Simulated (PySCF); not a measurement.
## Electronic structure of C₈H₁₄Si in real space

Input

```
{"job": {"kind": "nmr", "xc": "PBE0", "basis": "pcSseg-1"}, "charge": 0, "multiplicity": 1}
C      3.535261    -0.481062     0.932737
C      2.539435    -0.665634     0.086871
C      1.838521     0.432123    -0.655257
C      0.382484     0.473115    -0.277939
C     -0.610997     0.133231    -1.085305
C     -2.029873     0.182905    -0.591595
C     -2.692605    -1.189283    -0.719310
Si    -1.859534     0.817099     1.207307
C      0.041412     0.909917     1.121869
H      3.930886     0.500968     1.137964
H      4.004329    -1.300480     1.451110
H      2.156507    -1.660857    -0.101844
H      1.929352     0.252704    -1.730372
H      2.309456     1.390501    -0.420137
H     -0.439988    -0.196837    -2.101458
H     -2.594777     0.880858    -1.219655
H     -2.678226    -1.530974    -1.753985
H     -2.167531    -1.923402    -0.111960
H     -3.727338    -1.146820    -0.386032
H     -2.346460    -0.146360     2.198178
H     -2.498073     2.121180     1.411563
H      0.543509     0.259773     1.840973
H      0.429498     1.914322     1.300739
```

Launched as:

```sh
OMP_NUM_THREADS=1 python probes_run.py task.json out
```

Geometry: GFN2-xTB.

Theory: PBE0/pcSseg-1, SCF density, gas phase, non-relativistic (PySCF 2.14.0).

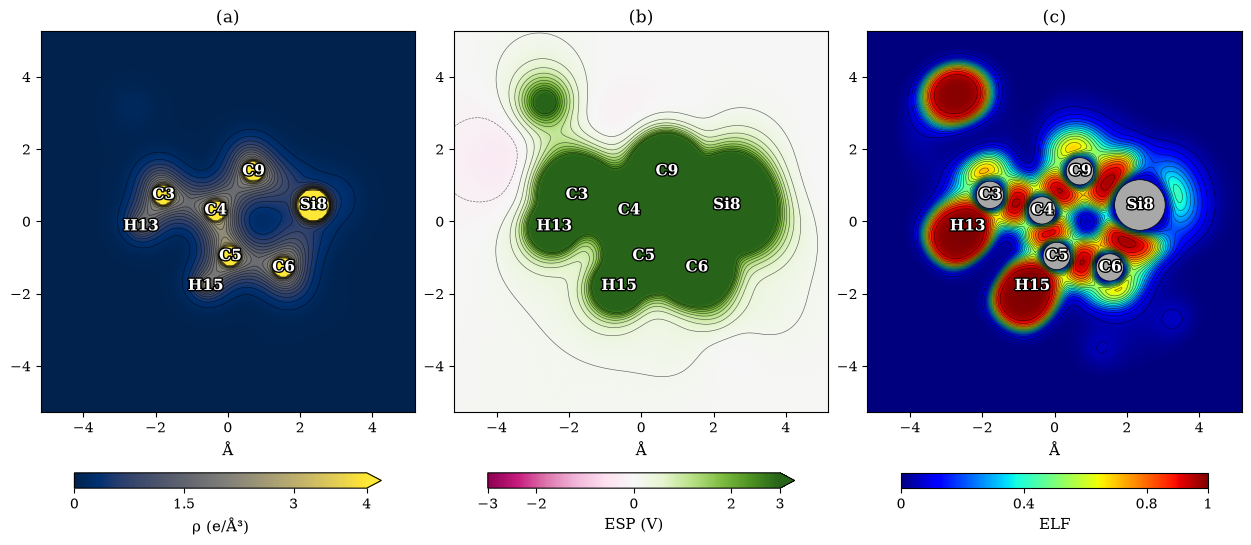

Figure 1. (a) electron density; (b) molecular electrostatic potential; (c) electron localisation function on the plane of atoms C4, C5 and H15. Grey discs cover the atomic cores in the ELF map.

What does the map show?

Answer. The section cuts through C, Si and H sites.
C–C (1.32 Å): ρ at the midpoint is about 2.3 e/Å³; the ELF peaks at about 0.90 between the atoms (a short, multiple covalent bond).
C–Si (1.91 Å): ρ at the midpoint is about 0.91 e/Å³; the ELF peaks at about 0.95 between the atoms, as expected for localised, covalent bonding.
C–H (1.09 Å): ρ is about 2 e/Å³ halfway; the ELF climbs to about 1 towards the hydrogen, as it does in any bond to H; an ordinary covalent bond to hydrogen.
C–C (1.50 Å): the density is about 1.7 e/Å³ at the midpoint; the ELF peaks at about 0.95 between the atoms, as expected for a covalent bond.
In this plane, outside the dense part of the molecule, the potential is most negative (−0.3 V) near C1, which lies off the plane.

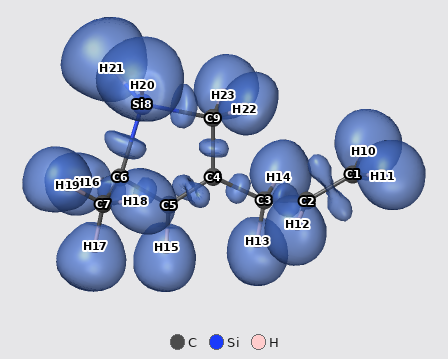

Figure 2. Isosurface of the ELF at 0.85 (blue), seen at an oblique angle. Only the valence region is drawn (cores and ρ < 0.01 e/Å³ removed).

Where are the electrons localised?

Answer. At this value the surface marks out seven regions between bonded C–C atoms (shared pairs), two regions between bonded C–Si atoms (shared pairs) and 14 regions around hydrogen nuclei.

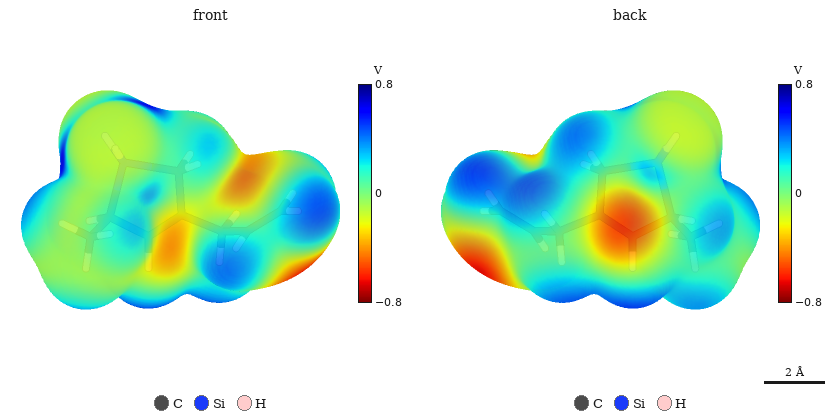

Figure 3. The molecular electrostatic potential painted on the density surface at 0.001 e/bohr³, seen from the front and from behind; the colour scale runs from red (negative) to blue (positive).

Describe the electrostatic potential map.

Answer. The most negative region (about −0.6 V) lies over the π face of C1, C2 and C5, the most positive (about +0.6 V) over Si8.

How polar is the molecule by this calculation?

Answer. Its dipole moment is 0.19 D.

Timing: the PBE0/pcSseg-1 NMR shielding run behind this (23 atoms in its input) took 1.9 min (wall time) on one thread of Arm Neoverse N1, with a peak memory of 1.1 GiB. The host was shared with other jobs, which can slow a run.
